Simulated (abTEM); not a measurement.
# Simulated microscope pictures of Ni₃Si along [001]

Ni₃Si (space group Pm3̄m, No. 221), with a = 3.518 Å. Multislice simulation (abTEM) with 300 keV electrons focused to a probe of 25 mrad half-angle, through 42 Å of crystal along [001], averaged over 2 snapshots of vibrating atoms. The potential is that of free atoms plus the change by bonding from a density by PBE in GPAW (a 450 eV cutoff and 7 × 7 × 7 k-points). The annular bright-field detector collects from 12 to 25 mrad.

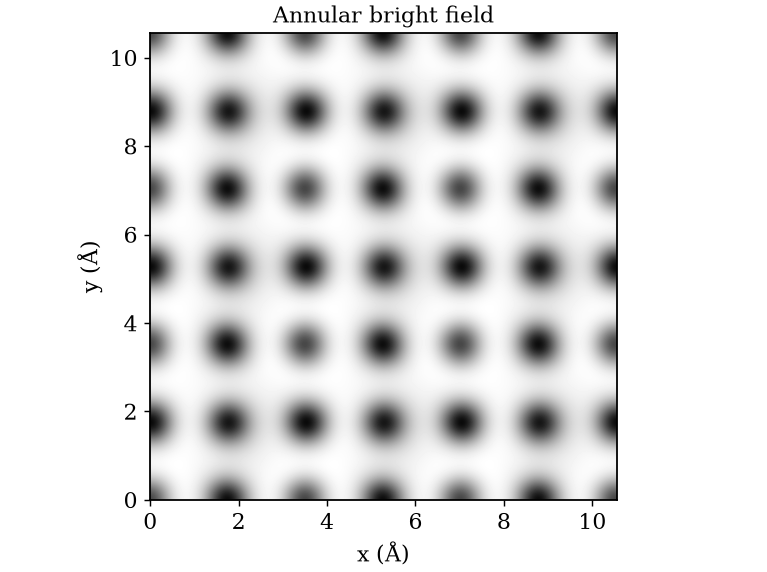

In the annular bright field atoms are dark: the Ni column lies about 28 % under the open gap and Si about 21 %.

The run says nothing on whether this crystal structure is the stable one.

Run time: 28 s on 1 thread of Intel Xeon Platinum 8488C (Sapphire Rapids), shared host (abTEM, STEM image, SiNi3).
